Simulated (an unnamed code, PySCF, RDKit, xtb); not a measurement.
# Al2NH4O−: from the formula to a structure, part 2 of 3

Given the formula Al2NH4O− (charge -1) and nothing else, which arrangement of the atoms is the most stable in the gas at 298.15 K, and what are its properties?

xtb, the unnamed code and PySCF; isolated molecules.

## 6. Third filter: density-functional geometries

3 candidates are relaxed at B3LYP-D3(BJ)/def2-SVPD (chosen among the lowest in one piece). The first, c212:

File input.yaml:

```yaml
crystal:
  periodic: [false, false, false]
  atoms:
    - symbol: Al
      position_ang: [-0.068949, 1.470900, 0.243604]
    - symbol: Al
      position_ang: [0.382516, -0.899238, -0.478734]
    - symbol: "N"
      position_ang: [1.031588, 0.857546, -1.048414]
    - symbol: O
      position_ang: [-0.635405, -0.033925, 0.738421]
    - symbol: H
      position_ang: [-0.514633, -1.638223, -1.554470]
    - symbol: H
      position_ang: [1.481420, -1.795781, 0.227716]
    - symbol: H
      position_ang: [1.669204, 1.266952, -1.724770]
    - symbol: H
      position_ang: [-0.464191, 2.846239, 0.818777]
basis:
  gaussian:
    orbitals: def2-SVPD
total_charge: -1
hamiltonian:
  xc: {name: B3LYP}
  dispersion: d3bj
scf:
  lower_state_search: off
relax:
  f_tol: 0.003
```

Started as:

```bash
dft run input.yaml --threads 2 --pin off --max-ram 4350MiB --events-out events.jsonl --progress --plain --runs-dir runs
```

What it wrote, cut to the lines that bear on the results:

```text
Warning: RAYON_NUM_THREADS=2 ignored (pool sized by the plan → 2); use --threads N
[...]
Functional definition: B3LYP
  name "B3LYP"
[...]
1092 factors; their error is unknown
[...]
mean field -16795.48924022 eV, -617.2228451864 hartree, gradient 4.1e-6 eV, S^2 0.000000; 0 other end points of the search recorded, 0 dependent functions left out
[...]
reference -16795.48953744 eV, -617.2228561092 hartree; 23, 23 occupied and 100, 100 virtual orbitals, 1092 factors
[...]
Atom 4 at    -0.468585    -1.694806    -1.611199 Å, force     0.000071     0.000012     0.000117 eV/Å
Atom 5 at     1.526723    -1.856762     0.167651 Å, force    -0.000059     0.000113    -0.000042 eV/Å
Atom 6 at     1.640412     1.213129    -1.696503 Å, force     0.000181    -0.000162    -0.000179 eV/Å
Atom 7 at    -0.448026     2.960862     0.804820 Å, force     0.000040    -0.000143     0.000016 eV/Å
Dipole moment:     0.102510     0.836388    -0.038904 e Å
Checks for a lower state left out: stability, starts, cluster_reference, orbital_swaps, neighbouring_geometries, increment
```

It took 9.9 s on 2 threads of Intel Xeon 6975P-C (Granite Rapids), shared host.

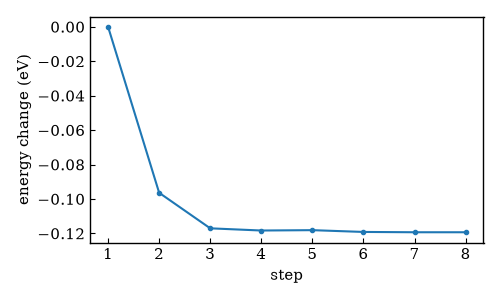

Energy along the run, all evaluated steps.

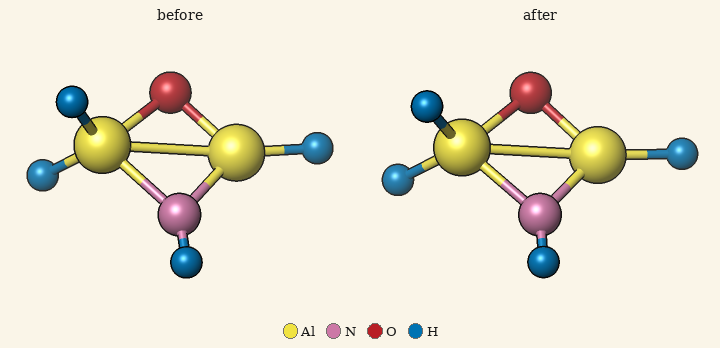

Before and after, at one scale.

After the run. Bond lengths: Al1–N3 1.776 Å, Al2–N3 1.934 Å, Al1–O4 1.726 Å, Al2–O4 1.846 Å, Al2–H5 1.631 Å, Al2–H6 1.631 Å, N3–H7 1.010 Å, Al1–H8 1.596 Å. Some angles: N3–Al2–O4 86.6°, N3–Al1–O4 95.6°, Al1–N3–Al2 86.7°, Al1–O4–Al2 91.0°.

## 7. The relaxed candidates

```csv
label,spin,r2SCAN-D4/def2-SVPD (kcal/mol),"B3LYP-D3(BJ)/def2-SVPD, relaxed (kcal/mol)",time,note
c212,singlet,0.0,0.0,9.9 s,
c904b,singlet,11.7,4.5,31 s,
c198b,singlet,35.3,31.1,9.6 s,H-bridged
```

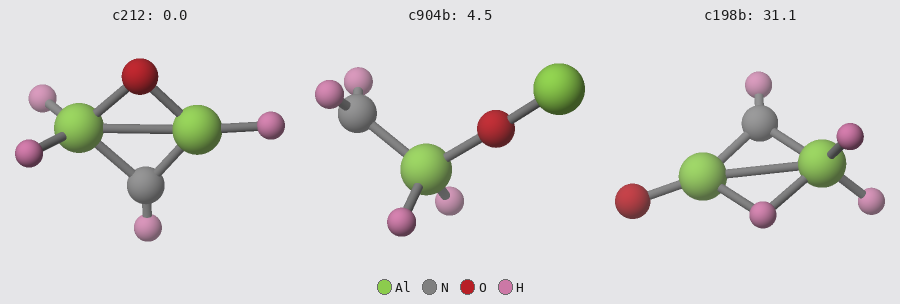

The relaxed structures, with energies at B3LYP-D3(BJ)/def2-SVPD in kcal/mol.

## 8. Harmonic analysis of the finalists

The lowest few in one piece go on as finalists. Harmonic vibrations at B3LYP-D3(BJ)/def2-SVPD test each finalist and give the zero-point energy and the thermal terms. The first, c212:

File input.yaml:

```yaml
crystal:
  periodic: [false, false, false]
  atoms:
    - {symbol: Al, position_ang: [-0.078888, 1.506968, 0.258755]}
    - {symbol: Al, position_ang: [0.381908, -0.890542, -0.476106]}
    - {symbol: N, position_ang: [0.994032, 0.866293, -1.002904]}
    - {symbol: O, position_ang: [-0.666028, -0.030672, 0.777616]}
    - {symbol: H, position_ang: [-0.468585, -1.694806, -1.611199]}
    - {symbol: H, position_ang: [1.526723, -1.856762, 0.167651]}
    - {symbol: H, position_ang: [1.640412, 1.213129, -1.696503]}
    - {symbol: H, position_ang: [-0.448026, 2.960862, 0.804820]}
basis:
  gaussian: {orbitals: def2-SVPD}
total_charge: -1
magnetization: {spin_polarized: false}
hamiltonian: {xc: {name: B3LYP}, dispersion: d3bj}
scf: {lower_state_search: "off"}
phonons: {}
```

Started as:

```bash
dft run input.yaml --threads 2 --pin off --max-ram 4350MiB --events-out events.jsonl --progress --plain --runs-dir runs
```

What it wrote, cut to the lines that bear on the results:

```text
Warning: RAYON_NUM_THREADS=2 ignored (pool sized by the plan → 2); use --threads N
[... 2 set-up lines as earlier in the session ...]
[...]
1092 factors; their error is unknown
[...]
mean field -16795.61156350 eV, -617.2273404843 hartree, gradient 2.7e-6 eV, S^2 0.000000; 0 other end points of the search recorded, 0 dependent functions left out
[...]
reference -16795.61186418 eV, -617.2273515342 hartree; 23, 23 occupied and 100, 100 virtual orbitals, 1092 factors
[...]
Atom 6 at     1.640412     1.213129    -1.696503 Å, force     0.000181    -0.000164    -0.000179 eV/Å
Atom 7 at    -0.448026     2.960862     0.804820 Å, force     0.000042    -0.000151     0.000012 eV/Å
Dipole moment:     0.102510     0.836386    -0.038905 e Å
Vibrations: 204.46 436.94 456.01 492.91 498.60 518.56 558.51 618.41 652.74 662.20 805.99 823.14 837.95 864.86 1689.86 1750.65 1865.38 3659.80 cm⁻¹, zero-point energy 1.078474 eV
Checks for a lower state left out: stability, starts, cluster_reference, orbital_swaps, neighbouring_geometries, increment
```

Wall time 48 s (2 threads of Intel Xeon 6975P-C (Granite Rapids), shared host).

## 9. Zero-point energy and free-energy terms

At 298.15 K and 1 atm, ideal gas, rigid rotor and harmonic oscillator:

```csv
label,SMILES,spin,point group,lowest mode (cm⁻¹),zero-point (kcal/mol),G − E (kcal/mol)
c212,[NH]1[AlH][O][AlH2]1 ‡,singlet,Cs,204,24.9,7.2
c904b,[NH2][AlH2-][O][Al],singlet,Cs,68,26.3,6.7
c198b,[O][Al]1[H][AlH2][NH]1 ‡,singlet,Cs,171,25.0,6.8
```

‡ marks the bonded skeleton alone, with all bonds drawn single: no Lewis structure was assigned that passes a check against the bond lengths.

## 10. The final energy

Single points at CCSD(T)/def2-SVPD + MP2/def2-TZVPPD - MP2/def2-SVPD on the refined geometries decide the order.

c212, CCSD(T)/def2-SVPD:

File input.yaml:

```yaml
basis:
  gaussian:
    orbitals: def2-SVPD
crystal:
  periodic: [false, false, false]
  atoms:
    - symbol: Al
      position_ang: [-0.078888, 1.506968, 0.258755]
    - symbol: Al
      position_ang: [0.381908, -0.890542, -0.476106]
    - symbol: "N"
      position_ang: [0.994032, 0.866293, -1.002904]
    - symbol: O
      position_ang: [-0.666028, -0.030672, 0.777616]
    - symbol: H
      position_ang: [-0.468585, -1.694806, -1.611199]
    - symbol: H
      position_ang: [1.526723, -1.856762, 0.167651]
    - symbol: H
      position_ang: [1.640412, 1.213129, -1.696503]
    - symbol: H
      position_ang: [-0.448026, 2.960862, 0.804820]
correlation:
  method: ccsd_t
  frozen_orbitals: {O: 1, H: 0, "N": 1, Al: 5}
total_charge: -1
```

Started as:

```bash
dft run input.yaml --threads 2 --pin off --max-ram 4350MiB --events-out events.jsonl --progress --plain --runs-dir runs
```

What it wrote, cut to the lines that bear on the results:

```text
Warning: RAYON_NUM_THREADS=2 ignored (pool sized by the plan → 2); use --threads N
Functional definition: HF
  name "HF"
[...]
1155 factors; integrals over basis functions are off by at most 1.0e-3 eV
[...]
mean field -16745.61020251 eV, -615.3898243601 hartree, gradient 3.1e-6 eV, S^2 0.000000; 0 other end points of the search recorded, 0 dependent functions left out
12 core orbitals not correlated: weight in the atoms' cores, before any rotation towards them, 1.000 or more for the frozen orbitals, at most 0.000 for the correlated occupied ones
reference -16745.61020251 eV, -615.3898243601 hartree; 11, 11 occupied and 100, 100 virtual orbitals, 1155 factors
second order -14.60803137 eV of doubles, -0.00000000 eV of singles
cycle   1  -14.74737965 eV  change   -1.4e-1 eV  update   1.2e-1
[...]
cycle  11  -15.35773536 eV  change    2.7e-5 eV  update   9.2e-6
perturbative correction -0.52398773 eV, -0.0192561938 hartree
Total energy: -16761.49192560 eV, -615.9734669187 hartree
```

It took 4.2 s on 2 threads of Intel Xeon 6975P-C (Granite Rapids), shared host; peak memory 0.71 GiB.

## 11. c212 at MP2/def2-TZVPPD

File input.yaml:

```yaml
basis:
  gaussian:
    orbitals: def2-TZVPPD.json
crystal:
  periodic: [false, false, false]
  atoms:
    - {symbol: Al, position_ang: [-0.078888, 1.506968, 0.258755]}
    - {symbol: Al, position_ang: [0.381908, -0.890542, -0.476106]}
    - {symbol: N, position_ang: [0.994032, 0.866293, -1.002904]}
    - {symbol: O, position_ang: [-0.666028, -0.030672, 0.777616]}
    - {symbol: H, position_ang: [-0.468585, -1.694806, -1.611199]}
    - {symbol: H, position_ang: [1.526723, -1.856762, 0.167651]}
    - {symbol: H, position_ang: [1.640412, 1.213129, -1.696503]}
    - {symbol: H, position_ang: [-0.448026, 2.960862, 0.804820]}
total_charge: -1
correlation:
  method: mp2
  frozen_orbitals: {O: 1, H: 0, "N": 1, Al: 5}
```

The basis set def2-TZVPPD is read from a file made from the Basis Set Exchange's data (not shown).

Started as:

```bash
dft run input.yaml --threads 2 --pin off --max-ram 4350MiB --events-out events.jsonl --progress --plain --runs-dir runs
```

What it wrote, cut to the lines that bear on the results:

```text
Warning: RAYON_NUM_THREADS=2 ignored (pool sized by the plan → 2); use --threads N
[... 2 set-up lines as earlier in the session ...]
[...]
1381 factors; integrals over basis functions are off by at most 1.0e-3 eV
[...]
mean field -16754.32055118 eV, -615.7099237695 hartree, gradient 3.8e-6 eV, S^2 0.000000; 0 other end points of the search recorded, 0 dependent functions left out
12 core orbitals not correlated: weight in the atoms' cores, before any rotation towards them, 1.000 or more for the frozen orbitals, at most 0.000 for the correlated occupied ones
reference -16754.32055118 eV, -615.7099237695 hartree; 11, 11 occupied and 218, 218 virtual orbitals, 1381 factors
second order -17.44284963 eV of doubles, -0.00000000 eV of singles
Total energy: -16771.76340081 eV, -616.3509366702 hartree
```

Run time: 3.3 s. Hardware: 2 threads of Intel Xeon 6975P-C (Granite Rapids), shared host; peak memory 0.6 GiB.

## 12. c904b at CCSD(T)/def2-SVPD

File input.yaml:

```yaml
crystal:
  periodic: [false, false, false]
  atoms:
    - {symbol: Al, position_ang: [0.733742, -2.131050, -0.949038]}
    - {symbol: Al, position_ang: [3.269121, -0.355387, 0.656375]}
    - {symbol: N, position_ang: [-0.954316, -1.754924, -0.241518]}
    - {symbol: O, position_ang: [2.070824, -1.218948, -0.130576]}
    - {symbol: H, position_ang: [-1.249662, -2.105221, 0.664602]}
    - {symbol: H, position_ang: [-1.428185, -0.873966, -0.415656]}
    - {symbol: H, position_ang: [0.735667, -1.669326, -2.515923]}
    - {symbol: H, position_ang: [1.032190, -3.720159, -0.716656]}
basis:
  gaussian:
    orbitals: def2-SVPD
total_charge: -1
correlation:
  method: ccsd_t
  frozen_orbitals: {O: 1, H: 0, "N": 1, Al: 5}
```

Started as:

```bash
dft run input.yaml --threads 2 --pin off --max-ram 4350MiB --events-out events.jsonl --progress --plain --runs-dir runs
```

What it wrote, cut to the lines that bear on the results:

```text
Warning: RAYON_NUM_THREADS=2 ignored (pool sized by the plan → 2); use --threads N
[... 2 set-up lines as earlier in the session ...]
[...]
1155 factors; integrals over basis functions are off by at most 1.1e-3 eV
[...]
mean field -16745.48342534 eV, -615.3851653851 hartree, gradient 2.9e-6 eV, S^2 0.000000; 0 other end points of the search recorded, 0 dependent functions left out
12 core orbitals not correlated: weight in the atoms' cores, before any rotation towards them, 1.000 or more for the frozen orbitals, at most 0.000 for the correlated occupied ones
reference -16745.48342534 eV, -615.3851653851 hartree; 11, 11 occupied and 100, 100 virtual orbitals, 1155 factors
second order -14.37020958 eV of doubles, -0.00000000 eV of singles
cycle   1  -14.66785289 eV  change   -3.0e-1 eV  update   1.3e-1
[...]
cycle  11  -15.31162872 eV  change    2.7e-5 eV  update   1.1e-5
perturbative correction -0.49915753 eV, -0.0183437010 hartree
Total energy: -16761.29421159 eV, -615.9662010628 hartree
```

Wall time 4.5 s (2 threads of Intel Xeon 6975P-C (Granite Rapids), shared host); peak memory 0.71 GiB.

## 13. Free energies and the winner

Energies in kcal/mol from c212; G adds the thermal terms to the CCSD(T)/def2-SVPD + MP2/def2-TZVPPD - MP2/def2-SVPD energy.

```csv
label,SMILES,spin,B3LYP-D3(BJ)/def2-SVPD,HF/def2-SVPD,MP2/def2-SVPD,CCSD(T)/def2-SVPD + MP2/def2-TZVPPD - MP2/def2-SVPD,G,share at equilibrium,T1
c212,[NH]1[AlH][O][AlH2]1 ‡,singlet,0.0,0.0,0.0,0.0,0.0,100.0 %,0.018
c904b,[NH2][AlH2-][O][Al],singlet,4.5,2.9,8.4,5.8,5.3,< 0.1 %,0.019
c198b,[O][Al]1[H][AlH2][NH]1 ‡,singlet,31.1,39.3,30.1,32.0,31.6,< 0.1 %,0.022
```

‡ marks the bonded skeleton alone, with all bonds drawn single: no Lewis structure was assigned that passes a check against the bond lengths.

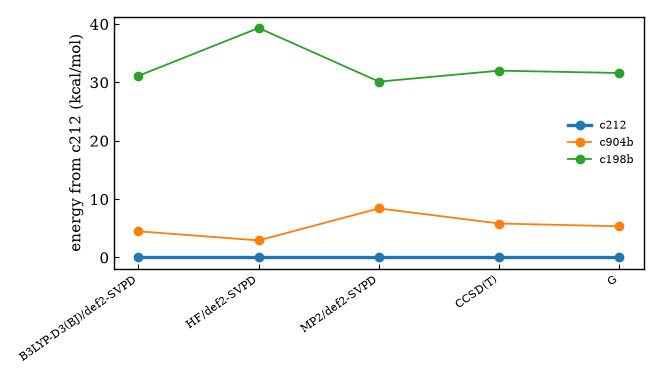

The finalists at each level, measured from c212.

Lowest found: c212, `[NH]1[AlH][O][AlH2]1` ‡, a singlet of point group Cs. Bond lengths: Al1–N3 1.776 Å, Al2–N3 1.934 Å, Al1–O4 1.726 Å, Al2–O4 1.846 Å, Al2–H5 1.631 Å, Al2–H6 1.631 Å, N3–H7 1.010 Å, Al1–H8 1.596 Å. Some angles: N3–Al2–O4 86.6°, N3–Al1–O4 95.6°, Al1–N3–Al2 86.7°, Al1–O4–Al2 91.0°.

```xyz
8

Al   -0.0789    1.5070    0.2588
Al    0.3819   -0.8905   -0.4761
N     0.9940    0.8663   -1.0029
O    -0.6660   -0.0307    0.7776
H    -0.4686   -1.6948   -1.6112
H     1.5267   -1.8568    0.1677
H     1.6404    1.2131   -1.6965
H    -0.4480    2.9609    0.8048
```

‡ marks the bonded skeleton alone, with all bonds drawn single: no Lewis structure was assigned that passes a check against the bond lengths.

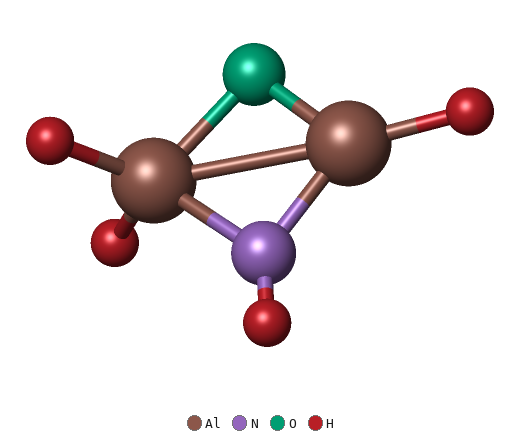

The lowest structure found, seen from a chosen angle (aluminium brown, nitrogen purple, oxygen teal, hydrogen red).

## 14. Density, orbitals and dipole (PBE0/def2-TZVPD)

File input.yaml:

```yaml
crystal:
  periodic: [false, false, false]
  atoms:
    - {symbol: Al, position_ang: [-0.078888, 1.506968, 0.258755]}
    - {symbol: Al, position_ang: [0.381908, -0.890542, -0.476106]}
    - {symbol: N, position_ang: [0.994032, 0.866293, -1.002904]}
    - {symbol: O, position_ang: [-0.666028, -0.030672, 0.777616]}
    - {symbol: H, position_ang: [-0.468585, -1.694806, -1.611199]}
    - {symbol: H, position_ang: [1.526723, -1.856762, 0.167651]}
    - {symbol: H, position_ang: [1.640412, 1.213129, -1.696503]}
    - {symbol: H, position_ang: [-0.448026, 2.960862, 0.804820]}
basis:
  gaussian:
    orbitals: def2-TZVPD
total_charge: -1
hamiltonian:
  xc: {name: PBE0}
output: {forces: true, orbitals: {seedname: orbitals}}
```

Started as:

```bash
dft run input.yaml --threads 2 --pin off --max-ram 4350MiB --events-out events.jsonl --progress --plain --runs-dir runs
```

What it wrote, cut to the lines that bear on the results:

```text
Warning: RAYON_NUM_THREADS=2 ignored (pool sized by the plan → 2); use --threads N
Functional definition: PBE0
  name "PBE0"
[...]
1155 factors; their error is unknown
[...]
mean field -16792.59222020 eV, -617.1163816646 hartree, gradient 1.5e-5 eV, S^2 0.000000; 0 other end points of the search recorded, 0 dependent functions left out
[...]
reference -16792.59226682 eV, -617.1163833777 hartree; 23, 23 occupied and 176, 176 virtual orbitals, 1155 factors
[...]
Atom 3 at    -0.666028    -0.030672     0.777616 Å, force     0.359330     0.310386    -0.374933 eV/Å
Atom 4 at    -0.468585    -1.694806    -1.611199 Å, force    -0.030556    -0.032494    -0.038762 eV/Å
Atom 5 at     1.526723    -1.856762     0.167651 Å, force     0.038862    -0.038033     0.023087 eV/Å
Atom 6 at     1.640412     1.213129    -1.696503 Å, force    -0.144665    -0.081758     0.154860 eV/Å
Atom 7 at    -0.448026     2.960862     0.804820 Å, force    -0.019724     0.062622     0.027878 eV/Å
Dipole moment:     0.084537     0.834037    -0.018960 e Å
```

Wall time 3 s (2 threads of Intel Xeon 6975P-C (Granite Rapids), shared host).

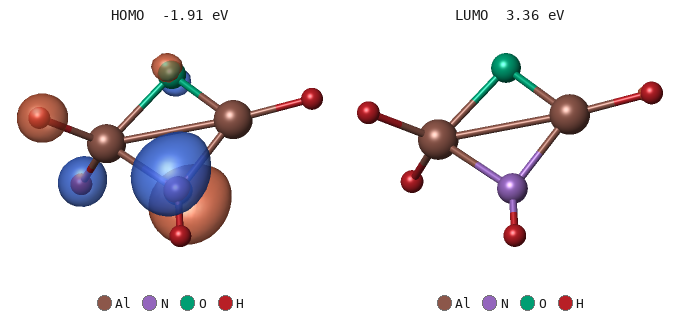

Frontier orbitals of this run, surfaces at ±0.2 Å^-3/2.

(Part 2 of 3 ends here.)
